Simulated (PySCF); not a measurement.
## Electronic structure of C$_{6}$H$_{8}$S$_{2}$ (SMILES C#CC1SCCCS1) in real space

```json
{"atom": "C", "x (Å)": "2.6010", "y (Å)": "-0.1152", "z (Å)": "0.9313"}
{"atom": "C", "x (Å)": "1.9907", "y (Å)": "0.2336", "z (Å)": "-0.0398"}
{"atom": "C", "x (Å)": "1.1429", "y (Å)": "0.6086", "z (Å)": "-1.1318"}
{"atom": "S", "x (Å)": "-0.0376", "y (Å)": "1.9237", "z (Å)": "-0.6348"}
{"atom": "C", "x (Å)": "-0.9337", "y (Å)": "1.0014", "z (Å)": "0.6564"}
{"atom": "C", "x (Å)": "-1.6480", "y (Å)": "-0.2234", "z (Å)": "0.1042"}
{"atom": "C", "x (Å)": "-0.6819", "y (Å)": "-1.3143", "z (Å)": "-0.3341"}
{"atom": "S", "x (Å)": "0.2634", "y (Å)": "-0.8484", "z (Å)": "-1.8206"}
{"atom": "H", "x (Å)": "3.1963", "y (Å)": "-0.3992", "z (Å)": "1.7470"}
{"atom": "H", "x (Å)": "1.7144", "y (Å)": "1.0258", "z (Å)": "-1.9620"}
{"atom": "H", "x (Å)": "-0.2134", "y (Å)": "0.7276", "z (Å)": "1.4298"}
{"atom": "H", "x (Å)": "-1.6467", "y (Å)": "1.7173", "z (Å)": "1.0630"}
{"atom": "H", "x (Å)": "-2.2749", "y (Å)": "0.0700", "z (Å)": "-0.7412"}
{"atom": "H", "x (Å)": "-2.2958", "y (Å)": "-0.6285", "z (Å)": "0.8868"}
{"atom": "H", "x (Å)": "0.0345", "y (Å)": "-1.5524", "z (Å)": "0.4545"}
{"atom": "H", "x (Å)": "-1.2189", "y (Å)": "-2.2176", "z (Å)": "-0.6201"}
```

Geometry: GFN2-xTB.

All numbers below come from mPW1PW91/pcSseg-1, SCF density, in a cyclohexane solvent model, non-relativistic (PySCF).

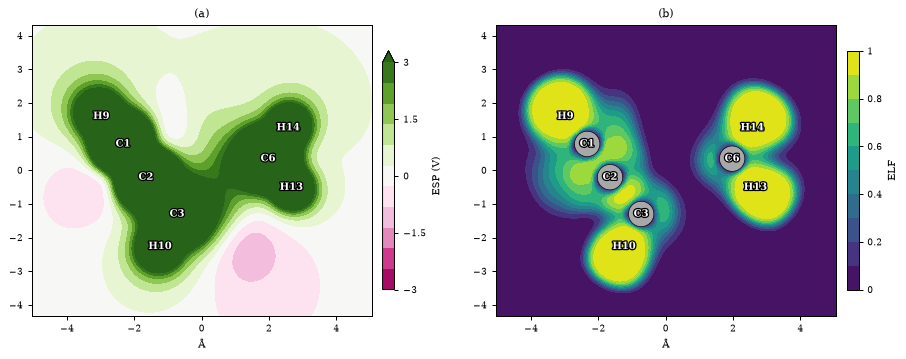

Figure 1. (a) electrostatic potential; (b) ELF on the plane of atoms C2, C3 and H10. Grey discs cover the atomic cores in the ELF map.

> Describe what can be read from this map.

- Atoms in the plane: C and H.
- C–C (1.20 Å): the ELF peaks at about 0.85 between the atoms; a short, multiple covalent bond.
- C–H (1.05 Å): the ELF climbs to about 1 towards the hydrogen, as it does in any bond to H (an ordinary covalent bond to hydrogen).
- In this plane, outside the dense part of the molecule, the potential is most negative (−1.2 V) near S8, which lies off the plane.

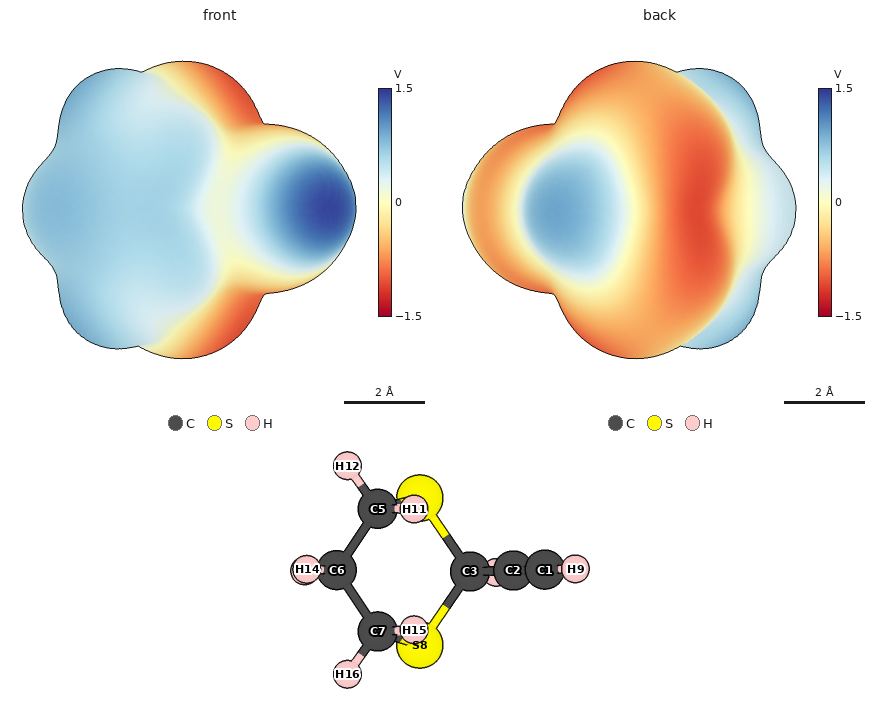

Figure 2. The molecular electrostatic potential painted on the density surface at 0.001 e/bohr³, seen from the front and from behind; the colour scale runs from red (negative) to blue (positive). The bare structure is drawn below in the same view.

> Describe the electrostatic potential map.

The most negative region (about −1.1 V) lies over S4 and S8, the most positive (about +1.4 V) over H9.

Time and hardware: the mPW1PW91/pcSseg-1 NMR shielding run behind this (16 atoms in its input) needed 2.3 min (wall time) on one thread of Intel Xeon at 2.5 GHz, with a peak memory of 0.9 GiB. The host was shared with other jobs.
